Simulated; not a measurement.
**Molecular dynamics of CH$_{8}$BFOSi (part 1 of 5)**

CH$_{8}$BFOSi, computed with RKS PBE0/def2-SVP.

It belongs to a series of runs on one base structure; here: dynamics from the highest image of the converged band. Figures and captions count atoms from 1; the log counts them from 0 in places.

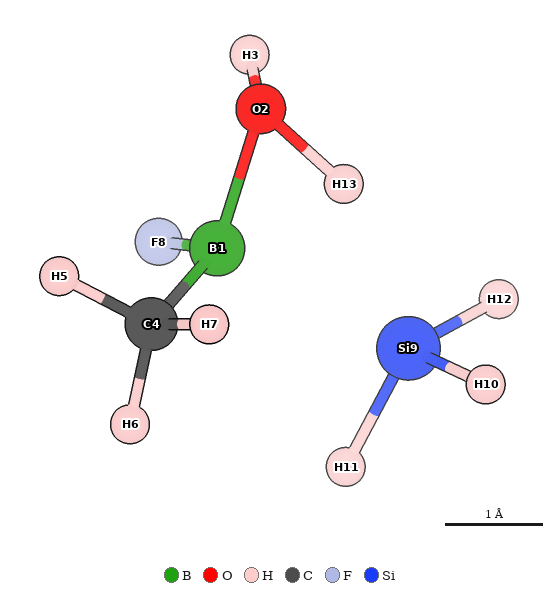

Fig. 1: The structure as given in the input (ball-and-stick view, seen at a tilt; atoms are numbered from 1 in the order of the input).

### Results in brief

- outcome: finished
- mean temperature over the second half: 1579 K
- trajectory: 200 steps, 100 fs
- ensemble: nve
- temperature in the input: 300.0 K
- time step: 0.5 fs
- potential energy (last step): −14469.6575 eV
- mean-field energy (last step): −14469.6575 eV
- largest force (length of the vector) (last step): 3.003 eV/Å
- hardware: 4 threads of Intel Xeon @ 2.90GHz (Ice Lake), 16 GiB of memory available, shared host
- wall time: 5.4 min (CPU time 20 min)
- peak memory: 0.29 GiB

### Notes

So short a trajectory is not equilibrated.

### The input
```yaml
crystal:
  periodic: [false, false, false]
  atoms:
    - { symbol: B, position_ang: [0.076977, 0.244614, 0.124854] }
    - { symbol: O, position_ang: [-0.118745, -0.503723, 1.497196] }
    - { symbol: H, position_ang: [-1.053487, -0.754137, 1.547029] }
    - { symbol: C, position_ang: [1.486842, -0.021897, -0.5213] }
    - { symbol: H, position_ang: [1.527773, -1.085574, -0.816654] }
    - { symbol: H, position_ang: [1.646906, 0.581753, -1.427136] }
    - { symbol: H, position_ang: [2.320269, 0.16233, 0.172338] }
    - { symbol: F, position_ang: [-1.056473, 0.08976, -0.618968] }
    - { symbol: Si, position_ang: [0.057101, 2.436974, 0.753457] }
    - { symbol: H, position_ang: [1.293146, 2.935683, 1.435114] }
    - { symbol: H, position_ang: [0.059704, 2.933317, -0.656653] }
    - { symbol: H, position_ang: [-1.135893, 3.03351, 1.440707] }
    - { symbol: H, position_ang: [-0.129825, 0.701992, 1.516919] }
basis:
  gaussian: { orbitals: def2-SVP }
hamiltonian:
  xc: pbe0
md:
  timestep: 0.5
  n_steps: 200
  ensemble: nve
  temperature: 300.0
  initial_velocities: maxwell_boltzmann
  seed: 9621
```

Run as:
```bash
dft run input.yaml --threads 4 --pin off --max-ram 5120MiB --backend cpu --events-out ev --progress --plain --runs-dir out
```

### What the program printed
```
Engine: dft, x86_64-unknown-linux-gnu
Functional definition: PBE0
  parameter a = 0.25
  parameter kappa = 0.804
  parameter beta = 0.06672455060314922
  exchange = (1 - a)*pbe_x(kappa = kappa, mu = beta*pi^2/3) + a*exact_x
  correlation = pbe_c(beta = beta)
1225 factors; integrals over basis functions are off by at most 4.1e-4 eV
mean field evaluation 1: about -14461.6900 eV, gradient 5.5e1 eV
mean field evaluation 2: about -14458.0946 eV, gradient 7.0e1 eV
mean field evaluation 4: about -14467.8649 eV, gradient 2.7e0 eV
mean field evaluation 8: about -14467.9184 eV, gradient 1.5e-1 eV
mean field -14467.91842036 eV, -531.6861952407 hartree, gradient 2.3e-5 eV, S^2 0.000000; 0 other end points of the search recorded, 0 dependent functions left out
the calculation of the forces begins
reference -14467.91844800 eV, -531.6861962566 hartree; 25, 25 occupied and 89, 89 virtual orbitals, 1225 factors
md step     0: t =     0.00 fs  T =   300.0 K  F+E_penalty+E_count = -14467.91842036 eV  E_kin = 0.426558 eV  conserved = -14467.49186236 eV  (26 SCF iters)
these checks for a lower state are left out or cut short: starts, cluster_reference, orbital_swaps, neighbouring_geometries, increment
1225 factors; integrals over basis functions are off by at most 4.1e-4 eV
mean field evaluation 16: about -14467.8693 eV, gradient 1.2e0 eV
mean field -14467.91263838 eV, -531.6859827569 hartree, gradient 6.9e-6 eV, S^2 0.000000; 0 other end points of the search recorded, 0 dependent functions left out
the calculation of the forces begins
reference -14467.91266599 eV, -531.6859837719 hartree; 25, 25 occupied and 89, 89 virtual orbitals, 1225 factors
md step     1: t =     0.50 fs  T =   296.0 K  F+E_penalty+E_count = -14467.91263838 eV  E_kin = 0.420931 eV  conserved = -14467.49170741 eV  (31 SCF iters)
[... from here on the SCF iterations and repeated set-up lines of each step are left out, up to the last step ...]
md step     2: t =     1.00 fs  T =   285.4 K  F+E_penalty+E_count = -14467.89721954 eV  E_kin = 0.405828 eV  conserved = -14467.49139107 eV  (30 SCF iters)
md step     3: t =     1.50 fs  T =   271.5 K  F+E_penalty+E_count = -14467.87701344 eV  E_kin = 0.385975 eV  conserved = -14467.49103860 eV  (31 SCF iters)
md step     4: t =     2.00 fs  T =   257.9 K  F+E_penalty+E_count = -14467.85752301 eV  E_kin = 0.366764 eV  conserved = -14467.49075878 eV  (31 SCF iters)
md step     5: t =     2.50 fs  T =   247.9 K  F+E_penalty+E_count = -14467.84316187 eV  E_kin = 0.352541 eV  conserved = -14467.49062111 eV  (32 SCF iters)
md step     6: t =     3.00 fs  T =   243.0 K  F+E_penalty+E_count = -14467.83612376 eV  E_kin = 0.345475 eV  conserved = -14467.49064895 eV  (31 SCF iters)
md step     7: t =     3.50 fs  T =   242.8 K  F+E_penalty+E_count = -14467.83600504 eV  E_kin = 0.345188 eV  conserved = -14467.49081744 eV  (32 SCF iters)
md step     8: t =     4.00 fs  T =   245.6 K  F+E_penalty+E_count = -14467.84021555 eV  E_kin = 0.349159 eV  conserved = -14467.49105615 eV  (30 SCF iters)
md step     9: t =     4.50 fs  T =   248.9 K  F+E_penalty+E_count = -14467.84512948 eV  E_kin = 0.353869 eV  conserved = -14467.49126054 eV  (30 SCF iters)
md step    10: t =     5.00 fs  T =   250.7 K  F+E_penalty+E_count = -14467.84774077 eV  E_kin = 0.356413 eV  conserved = -14467.49132793 eV  (29 SCF iters)
md step    11: t =     5.50 fs  T =   250.4 K  F+E_penalty+E_count = -14467.84723114 eV  E_kin = 0.356016 eV  conserved = -14467.49121532 eV  (30 SCF iters)
md step    12: t =     6.00 fs  T =   249.4 K  F+E_penalty+E_count = -14467.84557794 eV  E_kin = 0.354596 eV  conserved = -14467.49098204 eV  (29 SCF iters)
md step    13: t =     6.50 fs  T =   250.3 K  F+E_penalty+E_count = -14467.84659604 eV  E_kin = 0.355827 eV  conserved = -14467.49076900 eV  (29 SCF iters)
md step    14: t =     7.00 fs  T =   255.4 K  F+E_penalty+E_count = -14467.85380102 eV  E_kin = 0.363098 eV  conserved = -14467.49070308 eV  (30 SCF iters)
md step    15: t =     7.50 fs  T =   265.6 K  F+E_penalty+E_count = -14467.86850508 eV  E_kin = 0.377695 eV  conserved = -14467.49081008 eV  (31 SCF iters)
md step    16: t =     8.00 fs  T =   280.2 K  F+E_penalty+E_count = -14467.88940167 eV  E_kin = 0.398380 eV  conserved = -14467.49102134 eV  (32 SCF iters)
md step    17: t =     8.50 fs  T =   297.0 K  F+E_penalty+E_count = -14467.91357641 eV  E_kin = 0.422328 eV  conserved = -14467.49124878 eV  (27 SCF iters)
md step    18: t =     9.00 fs  T =   314.0 K  F+E_penalty+E_count = -14467.93788416 eV  E_kin = 0.446448 eV  conserved = -14467.49143576 eV  (30 SCF iters)
md step    19: t =     9.50 fs  T =   329.4 K  F+E_penalty+E_count = -14467.95988299 eV  E_kin = 0.468328 eV  conserved = -14467.49155525 eV  (31 SCF iters)
md step    20: t =    10.00 fs  T =   342.3 K  F+E_penalty+E_count = -14467.97828263 eV  E_kin = 0.486692 eV  conserved = -14467.49159049 eV  (30 SCF iters)
md step    21: t =    10.50 fs  T =   352.8 K  F+E_penalty+E_count = -14467.99317925 eV  E_kin = 0.501652 eV  conserved = -14467.49152709 eV  (30 SCF iters)
md step    22: t =    11.00 fs  T =   362.1 K  F+E_penalty+E_count = -14468.00617334 eV  E_kin = 0.514803 eV  conserved = -14467.49137076 eV  (30 SCF iters)
md step    23: t =    11.50 fs  T =   372.1 K  F+E_penalty+E_count = -14468.02018749 eV  E_kin = 0.529027 eV  conserved = -14467.49116071 eV  (30 SCF iters)
md step    24: t =    12.00 fs  T =   385.3 K  F+E_penalty+E_count = -14468.03879138 eV  E_kin = 0.547820 eV  conserved = -14467.49097119 eV  (30 SCF iters)
md step    25: t =    12.50 fs  T =   403.8 K  F+E_penalty+E_count = -14468.06506046 eV  E_kin = 0.574176 eV  conserved = -14467.49088446 eV  (30 SCF iters)
md step    26: t =    13.00 fs  T =   428.6 K  F+E_penalty+E_count = -14468.10039048 eV  E_kin = 0.609447 eV  conserved = -14467.49094307 eV  (31 SCF iters)
md step    27: t =    13.50 fs  T =   459.1 K  F+E_penalty+E_count = -14468.14393928 eV  E_kin = 0.652822 eV  conserved = -14467.49111687 eV  (31 SCF iters)
md step    28: t =    14.00 fs  T =   493.6 K  F+E_penalty+E_count = -14468.19310033 eV  E_kin = 0.701770 eV  conserved = -14467.49133073 eV  (30 SCF iters)
md step    29: t =    14.50 fs  T =   529.6 K  F+E_penalty+E_count = -14468.24460070 eV  E_kin = 0.753068 eV  conserved = -14467.49153245 eV  (30 SCF iters)
md step    30: t =    15.00 fs  T =   565.1 K  F+E_penalty+E_count = -14468.29524307 eV  E_kin = 0.803510 eV  conserved = -14467.49173352 eV  (31 SCF iters)
md step    31: t =    15.50 fs  T =   597.7 K  F+E_penalty+E_count = -14468.34177100 eV  E_kin = 0.849809 eV  conserved = -14467.49196208 eV  (30 SCF iters)
md step    32: t =    16.00 fs  T =   624.8 K  F+E_penalty+E_count = -14468.38056638 eV  E_kin = 0.888389 eV  conserved = -14467.49217762 eV  (30 SCF iters)
md step    33: t =    16.50 fs  T =   644.3 K  F+E_penalty+E_count = -14468.40834358 eV  E_kin = 0.916079 eV  conserved = -14467.49226459 eV  (31 SCF iters)
md step    34: t =    17.00 fs  T =   655.3 K  F+E_penalty+E_count = -14468.42389327 eV  E_kin = 0.931771 eV  conserved = -14467.49212204 eV  (30 SCF iters)
md step    35: t =    17.50 fs  T =   659.6 K  F+E_penalty+E_count = -14468.42958413 eV  E_kin = 0.937833 eV  conserved = -14467.49175147 eV  (26 SCF iters)
md step    36: t =    18.00 fs  T =   661.1 K  F+E_penalty+E_count = -14468.43132772 eV  E_kin = 0.940062 eV  conserved = -14467.49126549 eV  (30 SCF iters)
md step    37: t =    18.50 fs  T =   665.3 K  F+E_penalty+E_count = -14468.43683240 eV  E_kin = 0.946000 eV  conserved = -14467.49083191 eV  (31 SCF iters)
md step    38: t =    19.00 fs  T =   676.8 K  F+E_penalty+E_count = -14468.45296861 eV  E_kin = 0.962365 eV  conserved = -14467.49060322 eV  (30 SCF iters)
md step    39: t =    19.50 fs  T =   698.2 K  F+E_penalty+E_count = -14468.48335184 eV  E_kin = 0.992690 eV  conserved = -14467.49066211 eV  (31 SCF iters)
md step    40: t =    20.00 fs  T =   728.6 K  F+E_penalty+E_count = -14468.52701699 eV  E_kin = 1.036021 eV  conserved = -14467.49099550 eV  (31 SCF iters)
md step    41: t =    20.50 fs  T =   764.6 K  F+E_penalty+E_count = -14468.57861148 eV  E_kin = 1.087112 eV  conserved = -14467.49149915 eV  (30 SCF iters)
md step    42: t =    21.00 fs  T =   800.4 K  F+E_penalty+E_count = -14468.63005391 eV  E_kin = 1.138049 eV  conserved = -14467.49200468 eV  (30 SCF iters)
md step    43: t =    21.50 fs  T =   830.5 K  F+E_penalty+E_count = -14468.67321622 eV  E_kin = 1.180892 eV  conserved = -14467.49232443 eV  (30 SCF iters)
md step    44: t =    22.00 fs  T =   851.4 K  F+E_penalty+E_count = -14468.70289532 eV  E_kin = 1.210584 eV  conserved = -14467.49231161 eV  (31 SCF iters)
md step    45: t =    22.50 fs  T =   863.1 K  F+E_penalty+E_count = -14468.71908332 eV  E_kin = 1.227147 eV  conserved = -14467.49193588 eV  (30 SCF iters)
md step    46: t =    23.00 fs  T =   869.3 K  F+E_penalty+E_count = -14468.72738109 eV  E_kin = 1.236045 eV  conserved = -14467.49133643 eV  (30 SCF iters)
md step    47: t =    23.50 fs  T =   876.3 K  F+E_penalty+E_count = -14468.73682115 eV  E_kin = 1.246039 eV  conserved = -14467.49078181 eV  (30 SCF iters)
md step    48: t =    24.00 fs  T =   889.9 K  F+E_penalty+E_count = -14468.75578003 eV  E_kin = 1.265261 eV  conserved = -14467.49051928 eV  (30 SCF iters)
md step    49: t =    24.50 fs  T =   912.6 K  F+E_penalty+E_count = -14468.78826845 eV  E_kin = 1.297656 eV  conserved = -14467.49061261 eV  (30 SCF iters)
md step    50: t =    25.00 fs  T =   943.8 K  F+E_penalty+E_count = -14468.83292605 eV  E_kin = 1.341998 eV  conserved = -14467.49092825 eV  (30 SCF iters)
md step    51: t =    25.50 fs  T =   980.2 K  F+E_penalty+E_count = -14468.88494720 eV  E_kin = 1.393679 eV  conserved = -14467.49126783 eV  (30 SCF iters)
md step    52: t =    26.00 fs  T =  1018.1 K  F+E_penalty+E_count = -14468.93905664 eV  E_kin = 1.447556 eV  conserved = -14467.49150090 eV  (30 SCF iters)
md step    53: t =    26.50 fs  T =  1054.9 K  F+E_penalty+E_count = -14468.99155064 eV  E_kin = 1.499950 eV  conserved = -14467.49160067 eV  (26 SCF iters)
md step    54: t =    27.00 fs  T =  1089.5 K  F+E_penalty+E_count = -14469.04078949 eV  E_kin = 1.549186 eV  conserved = -14467.49160327 eV  (30 SCF iters)
md step    55: t =    27.50 fs  T =  1121.9 K  F+E_penalty+E_count = -14469.08667856 eV  E_kin = 1.595120 eV  conserved = -14467.49155817 eV  (30 SCF iters)
md step    56: t =    28.00 fs  T =  1152.3 K  F+E_penalty+E_count = -14469.12989034 eV  E_kin = 1.638389 eV  conserved = -14467.49150166 eV  (30 SCF iters)
md step    57: t =    28.50 fs  T =  1181.4 K  F+E_penalty+E_count = -14469.17126628 eV  E_kin = 1.679814 eV  conserved = -14467.49145252 eV  (30 SCF iters)
md step    58: t =    29.00 fs  T =  1209.7 K  F+E_penalty+E_count = -14469.21150716 eV  E_kin = 1.720092 eV  conserved = -14467.49141535 eV  (30 SCF iters)
md step    59: t =    29.50 fs  T =  1237.6 K  F+E_penalty+E_count = -14469.25112293 eV  E_kin = 1.759743 eV  conserved = -14467.49137978 eV  (30 SCF iters)
md step    60: t =    30.00 fs  T =  1265.5 K  F+E_penalty+E_count = -14469.29062821 eV  E_kin = 1.799307 eV  conserved = -14467.49132165 eV  (30 SCF iters)
md step    61: t =    30.50 fs  T =  1293.9 K  F+E_penalty+E_count = -14469.33094603 eV  E_kin = 1.839730 eV  conserved = -14467.49121570 eV  (30 SCF iters)
md step    62: t =    31.00 fs  T =  1324.1 K  F+E_penalty+E_count = -14469.37378278 eV  E_kin = 1.882713 eV  conserved = -14467.49106987 eV  (30 SCF iters)
md step    63: t =    31.50 fs  T =  1357.7 K  F+E_penalty+E_count = -14469.42143695 eV  E_kin = 1.930477 eV  conserved = -14467.49096029 eV  (30 SCF iters)
md step    64: t =    32.00 fs  T =  1395.8 K  F+E_penalty+E_count = -14469.47559370 eV  E_kin = 1.984587 eV  conserved = -14467.49100665 eV  (30 SCF iters)
md step    65: t =    32.50 fs  T =  1437.7 K  F+E_penalty+E_count = -14469.53554704 eV  E_kin = 2.044274 eV  conserved = -14467.49127270 eV  (30 SCF iters)
md step    66: t =    33.00 fs  T =  1480.9 K  F+E_penalty+E_count = -14469.59729879 eV  E_kin = 2.105613 eV  conserved = -14467.49168574 eV  (30 SCF iters)
md step    67: t =    33.50 fs  T =  1521.0 K  F+E_penalty+E_count = -14469.65467490 eV  E_kin = 2.162603 eV  conserved = -14467.49207207 eV  (30 SCF iters)
md step    68: t =    34.00 fs  T =  1554.0 K  F+E_penalty+E_count = -14469.70191986 eV  E_kin = 2.209637 eV  conserved = -14467.49228286 eV  (30 SCF iters)
md step    69: t =    34.50 fs  T =  1578.0 K  F+E_penalty+E_count = -14469.73596921 eV  E_kin = 2.243691 eV  conserved = -14467.49227795 eV  (30 SCF iters)
md step    70: t =    35.00 fs  T =  1593.0 K  F+E_penalty+E_count = -14469.75710736 eV  E_kin = 2.264989 eV  conserved = -14467.49211815 eV  (30 SCF iters)
md step    71: t =    35.50 fs  T =  1600.8 K  F+E_penalty+E_count = -14469.76807459 eV  E_kin = 2.276171 eV  conserved = -14467.49190377 eV  (26 SCF iters)
md step    72: t =    36.00 fs  T =  1604.1 K  F+E_penalty+E_count = -14469.77250884 eV  E_kin = 2.280788 eV  conserved = -14467.49172087 eV  (30 SCF iters)
md step    73: t =    36.50 fs  T =  1604.9 K  F+E_penalty+E_count = -14469.77353993 eV  E_kin = 2.281920 eV  conserved = -14467.49161988 eV  (30 SCF iters)
md step    74: t =    37.00 fs  T =  1604.4 K  F+E_penalty+E_count = -14469.77291670 eV  E_kin = 2.281298 eV  conserved = -14467.49161906 eV  (30 SCF iters)
md step    75: t =    37.50 fs  T =  1602.8 K  F+E_penalty+E_count = -14469.77070619 eV  E_kin = 2.279004 eV  conserved = -14467.49170268 eV  (30 SCF iters)
md step    76: t =    38.00 fs  T =  1599.1 K  F+E_penalty+E_count = -14469.76554829 eV  E_kin = 2.273724 eV  conserved = -14467.49182457 eV  (30 SCF iters)
md step    77: t =    38.50 fs  T =  1592.0 K  F+E_penalty+E_count = -14469.75544252 eV  E_kin = 2.263535 eV  conserved = -14467.49190772 eV  (30 SCF iters)
md step    78: t =    39.00 fs  T =  1580.4 K  F+E_penalty+E_count = -14469.73899811 eV  E_kin = 2.247131 eV  conserved = -14467.49186700 eV  (30 SCF iters)
md step    79: t =    39.50 fs  T =  1564.9 K  F+E_penalty+E_count = -14469.71674840 eV  E_kin = 2.225086 eV  conserved = -14467.49166198 eV  (30 SCF iters)
md step    80: t =    40.00 fs  T =  1547.5 K  F+E_penalty+E_count = -14469.69171742 eV  E_kin = 2.200364 eV  conserved = -14467.49135323 eV  (30 SCF iters)
md step    81: t =    40.50 fs  T =  1531.3 K  F+E_penalty+E_count = -14469.66844924 eV  E_kin = 2.177352 eV  conserved = -14467.49109700 eV  (29 SCF iters)
md step    82: t =    41.00 fs  T =  1518.9 K  F+E_penalty+E_count = -14469.65065160 eV  E_kin = 2.159605 eV  conserved = -14467.49104688 eV  (29 SCF iters)
md step    83: t =    41.50 fs  T =  1510.5 K  F+E_penalty+E_count = -14469.63894253 eV  E_kin = 2.147713 eV  conserved = -14467.49122905 eV  (29 SCF iters)
md step    84: t =    42.00 fs  T =  1504.3 K  F+E_penalty+E_count = -14469.63047685 eV  E_kin = 2.138959 eV  conserved = -14467.49151773 eV  (29 SCF iters)
md step    85: t =    42.50 fs  T =  1497.4 K  F+E_penalty+E_count = -14469.62080384 eV  E_kin = 2.129070 eV  conserved = -14467.49173368 eV  (29 SCF iters)
md step    86: t =    43.00 fs  T =  1487.4 K  F+E_penalty+E_count = -14469.60656893 eV  E_kin = 2.114809 eV  conserved = -14467.49175982 eV  (29 SCF iters)
md step    87: t =    43.50 fs  T =  1473.9 K  F+E_penalty+E_count = -14469.58733533 eV  E_kin = 2.095750 eV  conserved = -14467.49158514 eV  (29 SCF iters)
md step    88: t =    44.00 fs  T =  1459.0 K  F+E_penalty+E_count = -14469.56578732 eV  E_kin = 2.074504 eV  conserved = -14467.49128310 eV  (29 SCF iters)
md step    89: t =    44.50 fs  T =  1445.8 K  F+E_penalty+E_count = -14469.54662866 eV  E_kin = 2.055669 eV  conserved = -14467.49095964 eV  (26 SCF iters)
md step    90: t =    45.00 fs  T =  1437.7 K  F+E_penalty+E_count = -14469.53493245 eV  E_kin = 2.044221 eV  conserved = -14467.49071147 eV  (29 SCF iters)
md step    91: t =    45.50 fs  T =  1437.5 K  F+E_penalty+E_count = -14469.53459162 eV  E_kin = 2.043986 eV  conserved = -14467.49060558 eV  (29 SCF iters)
md step    92: t =    46.00 fs  T =  1446.4 K  F+E_penalty+E_count = -14469.54725536 eV  E_kin = 2.056591 eV  conserved = -14467.49066476 eV  (29 SCF iters)
md step    93: t =    46.50 fs  T =  1463.7 K  F+E_penalty+E_count = -14469.57196995 eV  E_kin = 2.081107 eV  conserved = -14467.49086328 eV  (29 SCF iters)
md step    94: t =    47.00 fs  T =  1487.1 K  F+E_penalty+E_count = -14469.60560702 eV  E_kin = 2.114478 eV  conserved = -14467.49112948 eV  (29 SCF iters)
md step    95: t =    47.50 fs  T =  1514.0 K  F+E_penalty+E_count = -14469.64400599 eV  E_kin = 2.152638 eV  conserved = -14467.49136802 eV  (29 SCF iters)
md step    96: t =    48.00 fs  T =  1541.6 K  F+E_penalty+E_count = -14469.68344627 eV  E_kin = 2.191938 eV  conserved = -14467.49150790 eV  (29 SCF iters)
md step    97: t =    48.50 fs  T =  1568.5 K  F+E_penalty+E_count = -14469.72170124 eV  E_kin = 2.230145 eV  conserved = -14467.49155605 eV  (29 SCF iters)
md step    98: t =    49.00 fs  T =  1593.9 K  F+E_penalty+E_count = -14469.75790411 eV  E_kin = 2.266302 eV  conserved = -14467.49160190 eV  (29 SCF iters)
md step    99: t =    49.50 fs  T =  1617.2 K  F+E_penalty+E_count = -14469.79121387 eV  E_kin = 2.299475 eV  conserved = -14467.49173927 eV  (30 SCF iters)
md step   100: t =    50.00 fs  T =  1636.9 K  F+E_penalty+E_count = -14469.81946219 eV  E_kin = 2.327505 eV  conserved = -14467.49195754 eV  (29 SCF iters)
md step   101: t =    50.50 fs  T =  1650.8 K  F+E_penalty+E_count = -14469.83930670 eV  E_kin = 2.347176 eV  conserved = -14467.49213112 eV  (30 SCF iters)
md step   102: t =    51.00 fs  T =  1656.9 K  F+E_penalty+E_count = -14469.84806561 eV  E_kin = 2.355940 eV  conserved = -14467.49212515 eV  (30 SCF iters)
md step   103: t =    51.50 fs  T =  1655.4 K  F+E_penalty+E_count = -14469.84571869 eV  E_kin = 2.353810 eV  conserved = -14467.49190905 eV  (29 SCF iters)
md step   104: t =    52.00 fs  T =  1648.4 K  F+E_penalty+E_count = -14469.83540334 eV  E_kin = 2.343832 eV  conserved = -14467.49157105 eV  (29 SCF iters)
md step   105: t =    52.50 fs  T =  1639.3 K  F+E_penalty+E_count = -14469.82212932 eV  E_kin = 2.330879 eV  conserved = -14467.49125066 eV  (30 SCF iters)
md step   106: t =    53.00 fs  T =  1631.4 K  F+E_penalty+E_count = -14469.81071077 eV  E_kin = 2.319657 eV  conserved = -14467.49105359 eV  (30 SCF iters)
md step   107: t =    53.50 fs  T =  1626.8 K  F+E_penalty+E_count = -14469.80410797 eV  E_kin = 2.313083 eV  conserved = -14467.49102533 eV  (25 SCF iters)
```
